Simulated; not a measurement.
# Arsenene, 3 layers: how its atoms lie

Arsenene, 3 layers; a = 3.696 Å in the plane. The picture shows the structure after relaxing cell and atoms with PBE with D3(BJ) dispersion.

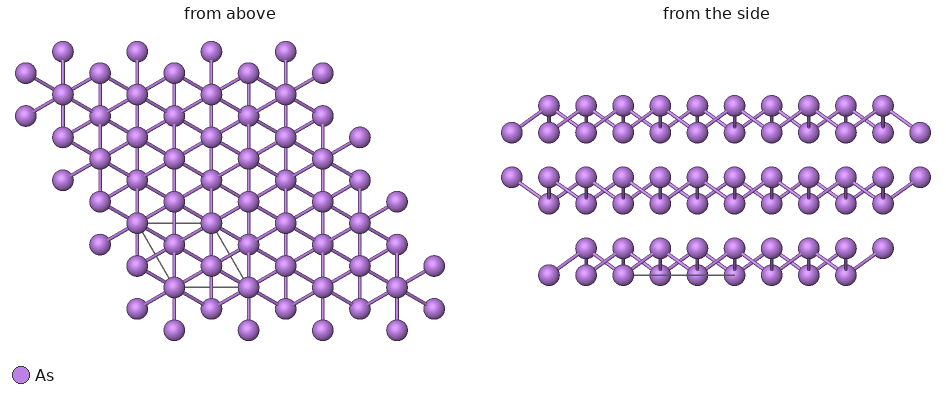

Three layers lie on one another. The gap between them, from the highest nuclei of one to the lowest of the next, measures 2.22 Å, and no bonds cross it. The closest atoms on its two sides are 3.08 Å apart. Each As has three As neighbours, 2.51–2.52 Å away.

Measured cost: 92 s on 4 threads of Arm Neoverse V1, shared host (cell relaxation, PBE-D3(BJ), As, 6 atoms, k-mesh 12×12×1, cutoff 420 eV).
